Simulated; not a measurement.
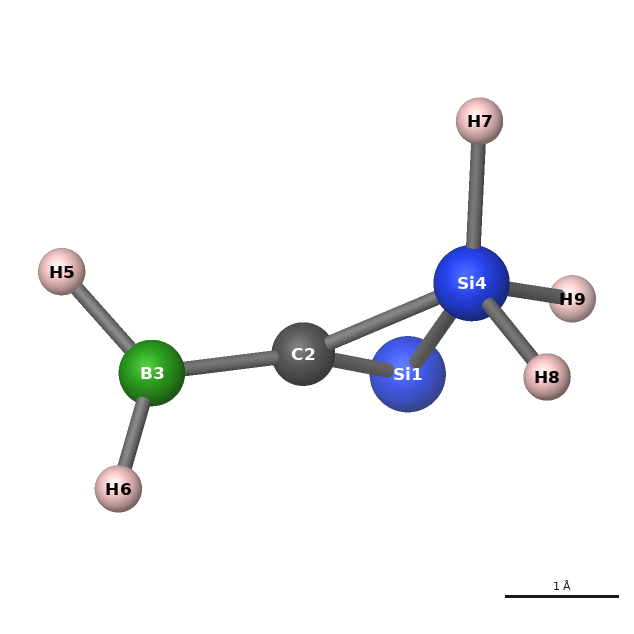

The computed structure is the end point of a PBE0-D4/def2-TZVP optimisation. No frequency run is at hand to confirm it as a minimum.

List the bonds and their lengths.

| bond | length (Å) |
| --- | --- |
| Si1–C2 | 1.742 |
| Si1–Si4 | 2.480 |
| C2–B3 | 1.496 |
| C2–Si4 | 1.808 |
| B3–H5 | 1.201 |
| B3–H6 | 1.201 |
| Si4–H7 | 1.485 |
| Si4–H8 | 1.485 |
| Si4–H9 | 1.577 |

Cost: the PBE0-D4/def2-TZVP run behind this (9 atoms in its input) needed 2.1 min of wall time on 2 threads of Arm Neoverse V2. The host was shared with other jobs. The program was a development build.
